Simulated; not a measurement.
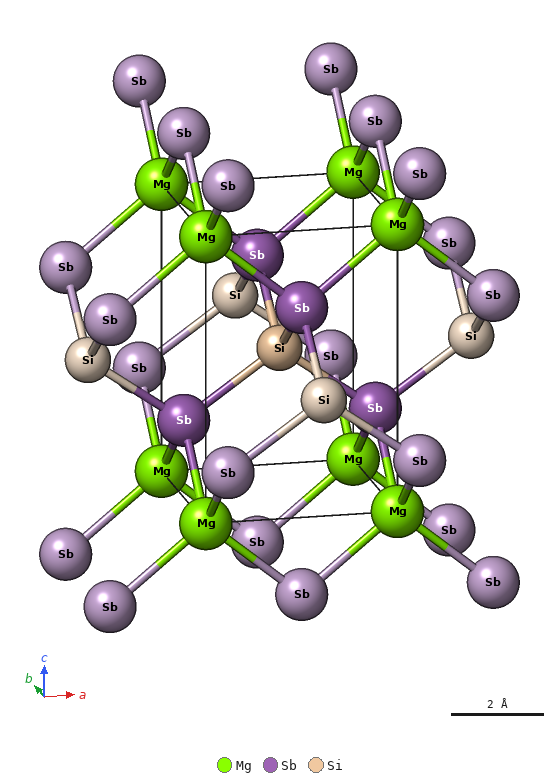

*The structure (ball-and-stick view of the cell of the calculation, seen slightly off an axis; neighbours outside the cell are drawn fainter). An atom can appear more than once, as a periodic image.*

Near neighbours in the periodic cell (some may lie outside the picture): Mg has 4 Sb at 2.77 Å; Sb has 2 Mg at 2.77 Å and 2 Si at 2.63 Å; Si has 4 Sb at 2.63 Å.

**Single-point calculation, with input and output: MgSb$_{2}$Si**

- system: MgSb$_{2}$Si (P-4m2, 4 atoms in the cell)
- method: independent-particle optics of PBE with spin-orbit coupling bands, plane waves, PAW

The structure was built on a prototype by a generator; it need not be a known phase. The geometry comes from this level: r2SCAN.

**The input**
```yaml
crystal:
  lattice:
    - [4.3033134998, 0.0, 0.0]
    - [0.0, 4.3033134998, 0.0]
    - [0.0, 0.0, 6.5261739456]
  atoms:
    - { symbol: Mg, position: [0.0, 0.0, 0.0] }
    - { symbol: Sb, position: [0.0, 0.5, 0.2684030434] }
    - { symbol: Si, position: [0.5, 0.5, 0.5] }
    - { symbol: Sb, position: [0.5, 0.0, 0.7315969566] }
kpoints:
  mp_grid: { grid: [4, 4, 2] }
hamiltonian:
  xc: pbe
scf:
  occupations: { method: fermi_dirac, width: 0.02 }
  n_extra_bands: 32
magnetization:
  noncollinear: true
  spin_orbit: true
output:
  optics: { e_range: [0, 12], de: 0.05, sigma: 0.1, bands: scf }
```

Run as:
```bash
dft run input.yaml --threads 4 --pin off --max-ram 3686MiB --backend cpu --events-out ev --progress --plain --runs-dir out
```

**The program's output**
```
scf.n_extra_bands = 32 over 44 filled bands (N_el = 44.0): the run solves 76 bands
Engine: dft, aarch64-unknown-linux-gnu
Pseudopotentials: kind: paw_fr
Pseudopotential: Mg, paw_fr, valence charge 10, recommended cutoff 420 eV (normal), Mg.paw#standard-fr
Pseudopotential: Sb, paw_fr, valence charge 15, recommended cutoff 420 eV (normal), Sb.paw#standard-fr
Pseudopotential: Si, paw_fr, valence charge 4, recommended cutoff 420 eV (normal), Si.paw#standard-fr
Functional definition: PBE
  parameter kappa = 0.804
  parameter beta = 0.06672455060314922
  exchange = pbe_x(kappa = kappa, mu = beta*pi^2/3)
  correlation = pbe_c(beta = beta)
non-collinear run that drives no moment, with spin-orbit: no starting moment large enough to seed its density (crystal.atoms[].spin), no starting occupations that ask for one, no magnetisation constraint and no magnetic field, so the semilocal B_xc is pinned to zero
Crystal: 4 atoms, lattice volume = 120.855 Å³
Basis set: ecut = 420 eV, 2309 PW (Γ)
Bands: 76, of which v1, the nominal top of the filled ones, is band 44 counted from 1 (43 counted from 0)
Symmetry: 8 space group operations + 8 with time reversal
Magnetic group: BNS 115.284 (UNI 944), of the structure as read, at distance tolerance 4.9e-5 Å
k-points: 12 of 32
Projection manifold: j_resolved (fully-relativistic pseudo-atomic orbitals)
Non-local potential: Mg, projectors of the file, l = 0: 3, l = 1: 4, l = 2: 2
Non-local potential: Sb, projectors of the file, l = 0: 2, l = 1: 4, l = 2: 4, l = 3: 4
Non-local potential: Si, projectors of the file, l = 0: 2, l = 1: 4, l = 2: 4
PAW form: soft (Blöchl's): semilocal exchange-correlation on the pseudo side does not see the compensation charge
PAW one-centre angular grid: Mg, 110 points (default); XC on 96 Gauss nodes
PAW one-centre angular grid: Sb, 590 points (default); XC on 96 Gauss nodes
PAW one-centre angular grid: Si, 110 points (default); XC on 64 Gauss nodes
Initial density: superposition of atomic densities (chi_scale 0.1, normalization cell, long waves kept (reshape's long-wave potential 0.06 eV rms))
Initial wavefunctions: pseudopotential atomic-orbital guess
Functional: x = pbe(κ = 0.804, μ = 0.2195149727645171), c = pbe(β = 0.06672455060314922)
SCF iter   1: F=—  HF=-15533.654011 eV  |F-HF|=—  |Δ(HF+E_count)|=         —  Δρ=2.98e-2  dr2=1.47e0  dr2_m=0.00e0 (ungated)  ethr=3.10e-3  |M|=0.00e0 ∫|m|=0.00e0 μB  |m|>n=0.0e0 m-floor=0.0e0 τ_xc=0.0e0  β_m=0.30  ⟨swp⟩=7.1  Hψ=4856  notcnv=0  defer=227
preconditioner: auto → Kerker (q_TF=auto, 2.305 Å⁻¹)  [metal: Δε(μ)=0.023 eV  Ē_g=11.192 eV  σ=0.020 eV  W_gap=0.27  n_scr=28 (ndim 8)  ℏωp=13.5 eV  f_vac=0.000  D(μ)=3.70/eV (n_scr^D=28)]
spin=Noncollinear: Kerker preconditioning applied to the charge; magnetization (m_x, m_y, m_z) channels mix plain (no charge-response kernel on spin).
SCF iter   2: F=—  HF=-15533.513961 eV  |F-HF|=—  |Δ(HF+E_count)|=   1.40e-1  Δρ=2.27e-2  dr2=9.21e-1  dr2_m=0.00e0 (ungated)  ethr=3.10e-3  |M|=0.00e0 ∫|m|=0.00e0 μB  |m|>n=0.0e0 m-floor=0.0e0 τ_xc=0.0e0  β_m=0.65  ⟨swp⟩=1.5  Hψ=1070  notcnv=0  defer=271
SCF iter   3: F=—  HF=-15533.326520 eV  |F-HF|=—  |Δ(HF+E_count)|=   1.87e-1  Δρ=3.77e-3  dr2=4.56e-2  dr2_m=0.00e0 (ungated)  ethr=2.09e-3  |M|=0.00e0 ∫|m|=0.00e0 μB  |m|>n=0.0e0 m-floor=0.0e0 τ_xc=0.0e0  β_m=0.78  ⟨swp⟩=2.9  Hψ=1020  notcnv=0  defer=274
SCF iter   4: F=—  HF=-15533.322196 eV  |F-HF|=—  |Δ(HF+E_count)|=   4.32e-3  Δρ=1.67e-3  dr2=6.39e-3  dr2_m=0.00e0 (ungated)  ethr=1.04e-4  |M|=0.00e0 ∫|m|=0.00e0 μB  |m|>n=0.0e0 m-floor=0.0e0 τ_xc=0.0e0  β_m=0.89  ⟨swp⟩=2.2  Hψ=1117  notcnv=0  defer=302
SCF iter   5: F=—  HF=-15533.325322 eV  |F-HF|=—  |Δ(HF+E_count)|=   3.13e-3  Δρ=4.55e-4  dr2=3.29e-4  dr2_m=0.00e0 (ungated)  ethr=1.45e-5  |M|=0.00e0 ∫|m|=0.00e0 μB  |m|>n=0.0e0 m-floor=0.0e0 τ_xc=0.0e0  β_m=0.95  ⟨swp⟩=2.2  Hψ=926  notcnv=0  defer=300
SCF iter   6: F=—  HF=-15533.325806 eV  |F-HF|=—  |Δ(HF+E_count)|=   4.84e-4  Δρ=1.43e-4  dr2=3.41e-5  dr2_m=0.00e0 (ungated)  ethr=7.47e-7  |M|=0.00e0 ∫|m|=0.00e0 μB  |m|>n=0.0e0 m-floor=0.0e0 τ_xc=0.0e0  β_m=0.97  ⟨swp⟩=2.0  Hψ=1100  notcnv=0  defer=300
SCF iter   7: F=—  HF=-15533.325873 eV  |F-HF|=—  |Δ(HF+E_count)|=   6.73e-5  Δρ=5.57e-5  dr2=5.85e-6  dr2_m=0.00e0 (ungated)  ethr=7.76e-8  |M|=0.00e0 ∫|m|=0.00e0 μB  |m|>n=0.0e0 m-floor=0.0e0 τ_xc=0.0e0  β_m=0.99  ⟨swp⟩=2.0  Hψ=1030  notcnv=0  defer=300
SCF iter   8: F=—  HF=-15533.325885 eV  |F-HF|=—  |Δ(HF+E_count)|=   1.19e-5  Δρ=2.02e-5  dr2=1.22e-6  dr2_m=0.00e0 (ungated)  ethr=1.33e-8  |M|=0.00e0 ∫|m|=0.00e0 μB  |m|>n=0.0e0 m-floor=0.0e0 τ_xc=0.0e0  β_m=0.99  ⟨swp⟩=2.0  Hψ=1118  notcnv=0  defer=300
SCF iter   9: F=—  HF=-15533.325871 eV  |F-HF|=—  |Δ(HF+E_count)|=   1.41e-5  Δρ=7.30e-6  dr2=1.97e-7  dr2_m=0.00e0 (ungated)  ethr=2.77e-9  |M|=0.00e0 ∫|m|=0.00e0 μB  |m|>n=0.0e0 m-floor=0.0e0 τ_xc=0.0e0  β_m=1.00  ⟨swp⟩=2.2  Hψ=1174  notcnv=0  defer=300
SCF iter  10: F=—  HF=-15533.325871 eV  |F-HF|=—  |Δ(HF+E_count)|=   9.45e-8  Δρ=2.53e-6  dr2=2.00e-8  dr2_m=0.00e0 (ungated)  ethr=4.48e-10  |M|=0.00e0 ∫|m|=0.00e0 μB  |m|>n=0.0e0 m-floor=0.0e0 τ_xc=0.0e0  β_m=1.00  ⟨swp⟩=2.1  Hψ=828  notcnv=0  defer=300
SCF iter  11: F=—  HF=-15533.325871 eV  |F-HF|=—  |Δ(HF+E_count)|=   9.46e-9  Δρ=1.30e-6  dr2=3.67e-9  dr2_m=0.00e0 (ungated)  ethr=4.55e-11  |M|=0.00e0 ∫|m|=0.00e0 μB  |m|>n=0.0e0 m-floor=0.0e0 τ_xc=0.0e0  β_m=1.00  ⟨swp⟩=2.0  Hψ=999  notcnv=0  defer=300
SCF iter  12: F=—  HF=-15533.325871 eV  |F-HF|=—  |Δ(HF+E_count)|=  9.06e-10  Δρ=4.58e-7  dr2=4.68e-10  dr2_m=0.00e0 (ungated)  ethr=8.35e-12  |M|=0.00e0 ∫|m|=0.00e0 μB  |m|>n=0.0e0 m-floor=0.0e0 τ_xc=0.0e0  β_m=1.00  ⟨swp⟩=2.0  Hψ=1045  notcnv=0  defer=300
SCF iter  13: F=—  HF=-15533.325871 eV  |F-HF|=—  |Δ(HF+E_count)|=  2.95e-10  Δρ=1.43e-7  dr2=5.22e-11  dr2_m=0.00e0 (ungated)  ethr=1.06e-12  |M|=0.00e0 ∫|m|=0.00e0 μB  |m|>n=0.0e0 m-floor=0.0e0 τ_xc=0.0e0  β_m=1.00  ⟨swp⟩=2.9  Hψ=1045  notcnv=0  defer=300
SCF iter  14: F=-15533.325871 eV  HF=-15533.325871 eV  |F-HF|=1.09e-11  |Δ(HF+E_count)|=  4.00e-11  Δρ=5.66e-8  dr2=7.50e-12  dr2_m=0.00e0 (ungated)  ethr=1.00e-12  |M|=0.00e0 ∫|m|=0.00e0 μB  |m|>n=0.0e0 m-floor=0.0e0 τ_xc=0.0e0  ⟨swp⟩=14.6  Hψ=5813  notcnv=0
SCF 1 converged in 14 iterations: F = -15533.325871 eV  dr2 = 7.50e-12
  greatest PAW one-centre occupation: 1.000 electrons in one spin orbital (limit 2), on the Mg atom at site 0 (counted from 0), in its partial waves of l = 0
```

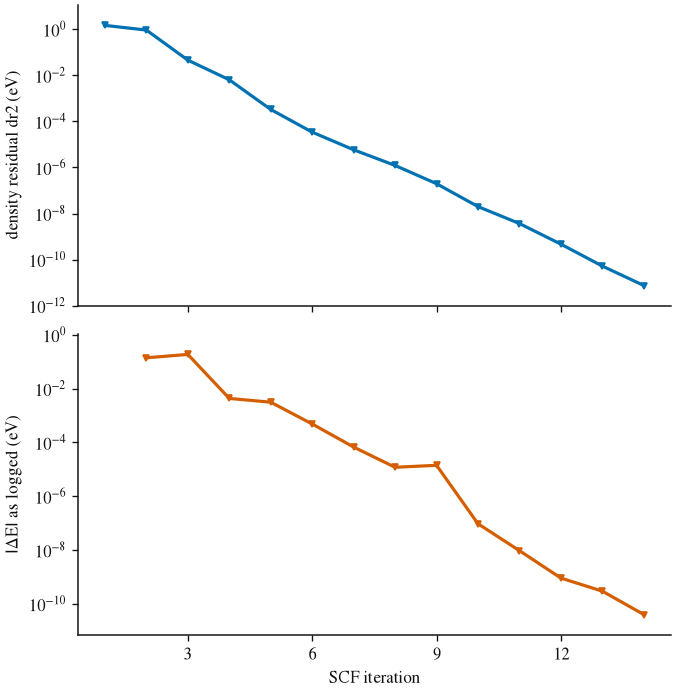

*Convergence of the self-consistent field: density residual dr2 and size of the energy change against the SCF iteration.*

The residual falls at every step.

```
Optics k sum: 0 of 12 k-points
Optics k sum: 1 of 12 k-points
Optics k sum: 2 of 12 k-points
Optics k sum: 3 of 12 k-points
Optics k sum: 4 of 12 k-points
Optics k sum: 5 of 12 k-points
Optics k sum: 6 of 12 k-points
Optics k sum: 7 of 12 k-points
Optics k sum: 8 of 12 k-points
Optics k sum: 9 of 12 k-points
Optics k sum: 10 of 12 k-points
Optics k sum: 11 of 12 k-points
Optics k sum: 12 of 12 k-points
Optics k sum: 0 of 12 k-points
Optics k sum: 1 of 12 k-points
Optics k sum: 2 of 12 k-points
Optics k sum: 3 of 12 k-points
Optics k sum: 4 of 12 k-points
Optics k sum: 5 of 12 k-points
Optics k sum: 6 of 12 k-points
Optics k sum: 7 of 12 k-points
Optics k sum: 8 of 12 k-points
Optics k sum: 9 of 12 k-points
Optics k sum: 10 of 12 k-points
Optics k sum: 11 of 12 k-points
Optics k sum: 12 of 12 k-points
Optics k sum: 0 of 12 k-points
Optics k sum: 1 of 12 k-points
Optics k sum: 2 of 12 k-points
Optics k sum: 3 of 12 k-points
Optics k sum: 4 of 12 k-points
Optics k sum: 5 of 12 k-points
Optics k sum: 6 of 12 k-points
Optics k sum: 7 of 12 k-points
Optics k sum: 8 of 12 k-points
Optics k sum: 9 of 12 k-points
Optics k sum: 10 of 12 k-points
Optics k sum: 11 of 12 k-points
Optics k sum: 12 of 12 k-points
Optics k sum: 0 of 12 k-points
Optics k sum: 1 of 12 k-points
Optics k sum: 2 of 12 k-points
Optics k sum: 3 of 12 k-points
Optics k sum: 4 of 12 k-points
Optics k sum: 5 of 12 k-points
Optics k sum: 6 of 12 k-points
Optics k sum: 7 of 12 k-points
Optics k sum: 8 of 12 k-points
Optics k sum: 9 of 12 k-points
Optics k sum: 10 of 12 k-points
Optics k sum: 11 of 12 k-points
Optics k sum: 12 of 12 k-points
SCF converged after 14 iterations
Magnetization: |M| = 0.0000 μB,  M = (+0.0000, +0.0000, +0.0000) μB
Absolute magnetization: 0.0000 μB (∫|m|)
  site 0: m = (+0.0000, +0.0000, +0.0000) μB, |m| = 0.0000 μB  (R = 1.14 Å)
  site 1: m = (+0.0000, +0.0000, +0.0000) μB, |m| = 0.0000 μB  (R = 1.08 Å)
  site 2: m = (+0.0000, +0.0000, +0.0000) μB, |m| = 0.0000 μB  (R = 1.08 Å)
  site 3: m = (+0.0000, +0.0000, +0.0000) μB, |m| = 0.0000 μB  (R = 1.08 Å)
Free energy (F): -15533.325871 eV
Harris-Foulkes:  -15533.325871 eV  (|F-HF|=1.09e-11)
Internal energy: -15533.322099 eV  (E = F + TS)
E sigma→0 (E₀):  -15533.323985 eV
Entropy (-TS):   -0.003771 eV (-0.943 meV/atom)
Fermi energy:    6.338555 eV
--- Per-component energies (eV) ---
  E_band       = -774.078346
  E_kinetic    = 529.839705
  E_local      = -5579.269906  (includes V_loc(G=0)·N_el)
  E_nonlocal   = 848.633507
  E_hartree    = 2363.288655
  E_xc         = -360.228488
  E_vxc        = -275.393092  (∫ρ·V_xc dr)
  E_paw        = -9963.669558  (= ΣΔE_a)
  E_vpaw       = -1024.465900  (= ΣTr[D̂ρ^β])
  E_aug_tail   = 0.000002  (compensation charges beyond the density's cutoff)
  E_ewald      = -3371.916016
  E_smearing   = -0.003771  (= −TS)
  E_closure    = 0.000000  (closes the sum)
  Σ components = -15533.325871   (vs F -15533.325871, Δ=0.00e0)
--- Band table (eV; the first three rows and the last of 12) ---
  k-point 0: bands = ["-69.4719", "-69.4719", "-36.4194", "-36.4194", "-36.1428", "-36.1428", "-36.1181", "-36.1181", "-22.9528", "-22.9528", "-22.9520", "-22.9520", "-22.8564", "-22.8564", "-22.8556", "-22.8556", "-21.7334", "-21.7334", "-21.7328", "-21.7328", "-21.6543", "-21.6543", "-21.6519", "-21.6519", "-21.6070", "-21.6070", "-21.6064", "-21.6064", "-4.9834", "-4.9834", "-2.7681", "-2.7681", "0.2590", "0.2590", "3.4829", "3.4829", "3.6839", "3.6839", "5.5814", "5.5814", "6.0009", "6.0009", "6.2967", "6.2967", "6.5699", "6.5699", "6.9121", "6.9121", "9.1304", "9.1304", "9.1870", "9.1870", "9.2188", "9.2188", "9.6786", "9.6786", "12.5426", "12.5426", "13.2305", "13.2305", "14.0909", "14.0909", "14.3792", "14.3792", "14.5878", "14.5878", "14.6099", "14.6099", "16.1972", "16.1972", "16.2516", "16.2516", "16.5094", "16.5094", "16.8112", "16.8112"]
  k-point 1: bands = ["-69.4719", "-69.4719", "-36.4194", "-36.4194", "-36.1428", "-36.1428", "-36.1181", "-36.1181", "-22.9526", "-22.9526", "-22.9522", "-22.9522", "-22.8562", "-22.8562", "-22.8558", "-22.8558", "-21.7334", "-21.7334", "-21.7328", "-21.7328", "-21.6539", "-21.6539", "-21.6523", "-21.6523", "-21.6069", "-21.6069", "-21.6066", "-21.6066", "-4.7947", "-4.7947", "-3.3281", "-3.3281", "1.5250", "1.5250", "3.4183", "3.4183", "3.6429", "3.6429", "3.8340", "3.8340", "5.6359", "5.6359", "5.9494", "5.9494", "6.9951", "6.9951", "7.1253", "7.1253", "9.5509", "9.5509", "10.3177", "10.3177", "10.4015", "10.4015", "10.6435", "10.6435", "12.0262", "12.0262", "12.4641", "12.4641", "12.6560", "12.6560", "12.7332", "12.7332", "14.3122", "14.3122", "14.8378", "14.8378", "15.6126", "15.6126", "15.9658", "15.9658", "16.8680", "16.8680", "16.8923", "16.8923"]
  k-point 2: bands = ["-69.4719", "-69.4719", "-36.4195", "-36.4195", "-36.1428", "-36.1428", "-36.1181", "-36.1181", "-22.9526", "-22.9524", "-22.9521", "-22.9513", "-22.8564", "-22.8560", "-22.8555", "-22.8552", "-21.7331", "-21.7330", "-21.7329", "-21.7315", "-21.6542", "-21.6542", "-21.6526", "-21.6522", "-21.6066", "-21.6065", "-21.6057", "-21.6056", "-4.6173", "-4.6148", "-2.7568", "-2.7554", "0.0912", "0.1692", "2.3976", "2.6273", "3.7923", "3.8189", "4.1939", "4.2798", "4.8208", "4.8642", "6.3205", "6.3502", "6.7790", "6.8237", "9.0783", "9.1152", "9.1826", "9.2682", "9.3680", "9.3755", "9.8371", "9.8546", "11.2228", "11.3204", "12.5512", "12.5676", "12.9039", "13.0423", "13.2817", "13.4728", "13.5268", "13.5466", "13.5872", "13.6091", "14.4917", "14.4960", "14.5138", "14.5205", "15.2271", "15.2351", "16.0316", "16.0532", "17.6417", "17.7657"]
  k-point 11: bands = ["-69.4719", "-69.4719", "-36.4196", "-36.4196", "-36.1431", "-36.1431", "-36.1181", "-36.1181", "-22.9522", "-22.9522", "-22.9505", "-22.9505", "-22.8552", "-22.8552", "-22.8550", "-22.8550", "-21.7330", "-21.7330", "-21.7294", "-21.7294", "-21.6540", "-21.6540", "-21.6538", "-21.6538", "-21.6050", "-21.6050", "-21.6037", "-21.6037", "-2.6085", "-2.6085", "-2.6066", "-2.6066", "-1.8091", "-1.8091", "2.3747", "2.3747", "3.1660", "3.1660", "3.3280", "3.3280", "3.4255", "3.4255", "3.6970", "3.6970", "8.8329", "8.8329", "9.5873", "9.5873", "9.6156", "9.6156", "9.7130", "9.7130", "10.1552", "10.1552", "10.1692", "10.1692", "11.3239", "11.3239", "11.3612", "11.3612", "14.4162", "14.4162", "15.4888", "15.4888", "15.4944", "15.4944", "16.0920", "16.0920", "17.1825", "17.1825", "18.1112", "18.1112", "19.0079", "19.0079", "19.4377", "19.4377"]
```

**File optics_head.txt**
```
# E[eV]	eps2_interband_xx	eps2_interband_yy	eps2_interband_zz	eps2_interband_xy	eps2_interband_xz	eps2_interband_yz	eps1_interband_xx	eps1_interband_yy	eps1_interband_zz	eps1_interband_xy	eps1_interband_xz	eps1_interband_yz	eps2_xx	eps2_yy	eps2_zz	eps2_xy	eps2_xz	eps2_yz	eps1_xx	eps1_yy	eps1_zz	eps1
# format = dft-optics/6
# intraband_term = drude
# n_periodic_directions = 3
# eps1_interband_at_0(xx yy zz xy xz yz) = 53.984686 53.984686 32.801133 0.000000 -0.000000 0.000000
# k_sum = mesh_cells
# eps2_relative_error = 0.0032
# drude_weight_relative_error = 0.0364
# eps1_interband_at_0_relative_error = 0.0401
# f_sum_interband_n_eff(xx yy zz) = 16.910661 16.910661 17.042825
# f_sum_interband_n_eff_momentum_only(xx yy zz) = 14.380309 14.380309 14.492399
# fermi_ev = 6.371813
# fermi_mp_grid = 4 4 2
# fermi_mp_shift = 0 0 0
# occupation_method = fermi_dirac
# smearing_width_ev = 2e-2
# drude_damping_ev = 0e0
# drude_plasma_energy_squared_ev2(xx yy zz xy xz yz) = 1.095426 1.095426 0.757250 0.000000 -0.000000 0.000000
# drude_plasma_energy_ev(xx yy zz) = 1.046626 1.046626 0.870201
# f_sum_intraband_n_eff(xx yy zz) = 0.096014 0.096014 0.066373
# unresolved_interband_energy_squared_ev2(xx yy zz xy xz yz) = 0.000000 0.000000 0.000000 0.000000 0.000000 0.000000
# f_sum_unresolved_interband_n_eff(xx yy zz) = 0.000000 0.000000 0.000000
# f_sum_n_eff(xx yy zz) = 17.006674 17.006674 17.109198 of n_electrons = 44.000000
# loss_f_sum_n_eff(xx yy zz) = 17.007135 17.007135 17.106740
# perfect_screening_sum(xx yy zz) = 1.000000 1.000000 1.000000
# perfect_screening_sum_on_rows(xx yy zz) = 0.999815 0.999815 0.999176
# perfect_screening_limit(xx yy zz) = 1.000000 1.000000 1.000000
# the maxima of the summed bands' own loss function (the loss_summed_bands columns) are measured between the rows too: peak_sampling_summed_bands says what part of their heights the rows count for, and missed_extrema_summed_bands lists those of which they count for under four fifths, the half width
# peak_sampling_summed_bands_xx(least_part_sampled least_sampled_at_ev n_extrema n_missed) = 9.676613e-1 0.23732668647349295 13 0
# peak_sampling_summed_bands_yy(least_part_sampled least_sampled_at_ev n_extrema n_missed) = 9.676613e-1 0.23732668647349311 13 0
# peak_sampling_summed_bands_zz(least_part_sampled least_sampled_at_ev n_extrema n_missed) = 7.001434e-1 0.17492504817493174 12 1
# missed_extrema_summed_bands_zz_0(kind at_ev height curvature_half_width_ev lorentzian_area_ev part_sampled) = finite 0.17492504817493174 1.051171e-1 3.831570e-2 1.265319e-2 7.001434e-1
# n_bands = 76
# the loss_summed_bands columns' heights are not shown to be converged in n_bands (the SCF's count)
# valid_up_to_ev = 9.408652
# loss_band_truncation_warned_of = loss_summed_bands_xx loss_summed_bands_yy loss_summed_bands_zz
# evaluated_top_ev = 89.650000
# all_electron_strengths = true
```

**Key numbers**

```json
{"quantity": "outcome", "value": "converged"}
{"quantity": "space group (tolerance 0.01 Å)", "value": "P-4m2 (115)"}
{"quantity": "electrons treated", "value": "44"}
{"quantity": "free energy", "value": "−15533.3259 eV"}
{"quantity": "Fermi energy", "value": "6.339 eV"}
{"quantity": "band gap", "value": "none (metallic)"}
{"quantity": "net moment of the cell", "value": "0.00 μB"}
{"quantity": "integrated absolute moment", "value": "0.00 μB"}
{"quantity": "hardware", "value": "4 threads of Arm Neoverse V2, 24 GiB of memory available, shared host"}
{"quantity": "wall time", "value": "3.3 min (CPU time 8.3 min)"}
{"quantity": "peak memory", "value": "1.2 GiB"}
```

**Notes**

Warnings of the run: the optical spectrum is taken on partly filled bands.
